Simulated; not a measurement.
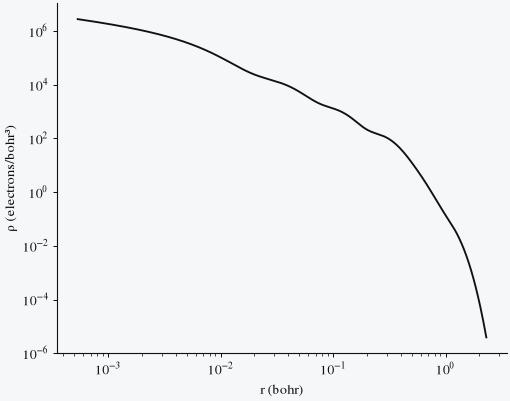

The neptunium ion Np³⁰⁺; electrons: [Kr] 4d10 4f13.5 5s2 5p1 6s0.5. The calculation used the in-house radial solver at this level: scalar-relativistic Kohn-Sham, BLYP, spin-unpolarised, spherical densities, finite nucleus.

The plot shows the electron density ρ(r) on a logarithmic scale.

> Read the plot.

The density falls from 2.8×10⁶ electrons/bohr³ at the inner end (r = 0.00054 bohr) to 0.001 at r = 1.71 bohr, a common measure of the size of an atom or ion. The highest occupied orbital, 6s (⟨r⟩ = 0.996 bohr, −632.7 eV), is also the most diffuse and sets the fall-off far out: over the last part drawn ln ρ falls by 9.6 per bohr, against 2√(−2ε) = 14 for the pure exponential. The steps in the slope mark the shells; the radial density has its minima at 0.017, 0.074 and 0.21 bohr.

The run behind this took 0.18 s on one thread (processor not recorded).
